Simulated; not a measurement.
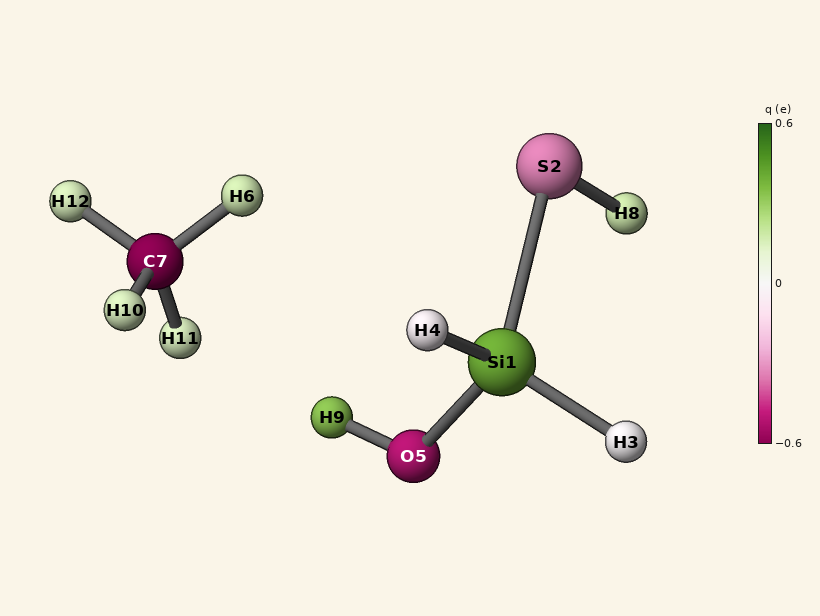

Atoms are coloured by their Mulliken charges. Computed geometry: PBE0-D4/def2-TZVP optimisation. Properties computed with RKS PBE0-D4/def2-TZVP.

List the Mulliken charges.

```csv
atom,value (e)
Si1,0.39
S2,−0.33
H3,−0.02
H4,−0.04
O5,−0.50
H6,0.16
C7,−0.59
H8,0.17
H9,0.33
H10,0.14
H11,0.14
H12,0.15
```

Mulliken values depend strongly on the basis set and can even reverse the polarity of a bond.

Timing: the PBE0-D4/def2-TZVP run behind this (12 atoms in its input) took 5.9 min of wall time on 4 threads of Intel Xeon at 2.5 GHz. The host was shared, so the time is rough. The program was a development build.
